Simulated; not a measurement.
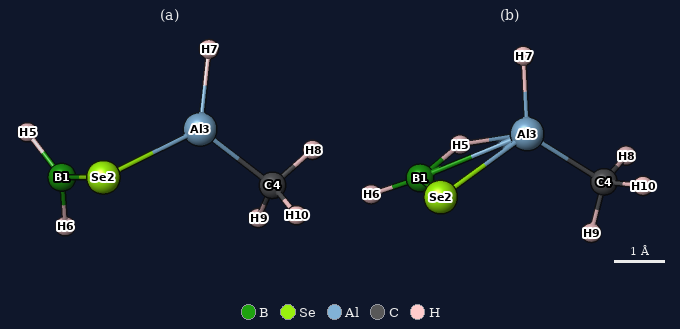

The structure of CH₆AlBSe before (left) and after (right) a relaxation, at one scale.

A ball-and-stick model, seen at a tilt.

The run was meant to prepare an end point of a later path (torsion) calculation, from a guessed geometry; whether the relaxed structure still is that end point isn't judged here.

Method: RKS B3LYP-D4/def2-SVP. (no spin polarisation; force threshold 0.015 eV/Å; at most 40 steps)

> What changed between the two?

The energy falls by 0.892 eV in 34 accepted moves (38 points after the start). The largest force component goes from 1.5 to 0.007 eV/Å. The line search rejected the trial steps at points 25, 26, 28, 37 of the run, counted from 0. H5 moves most after the best rigid fit: 1.89 Å. Largest moves by element: H 1.89 Å, Se 0.40 Å, B 0.37 Å, Al 0.28 Å, C 0.20 Å. Some distances before and after: Al3–H5 3.663 → 1.971 Å, B1–Al3 3.043 → 2.440 Å, B1–Se2 1.972 → 1.891 Å, B1–H5 1.203 → 1.249 Å. Among the angles between lasting bonds that change: B1–Se2–Al3 87.9° → 68.1°, Se2–B1–H6 120.2° → 127.1°, C4–Al3–H7 118.9° → 124.7°. Among other motions, torsion angles change about B1–Se2 by about 90°, Al3–C4 by about 35°.

Cost: the B3LYP-D4/def2-SVP relaxation behind this (10 atoms in its input) took 3.8 min of wall time on 2 threads of Arm Neoverse N1, with a peak memory of 0.25 GiB. Launch command: `dft run input.yaml --threads 2 --pin off --max-ram 3072MiB --backend cpu --events-out ev --progress --plain --runs-dir out`. The host was shared, and the program was a development build.
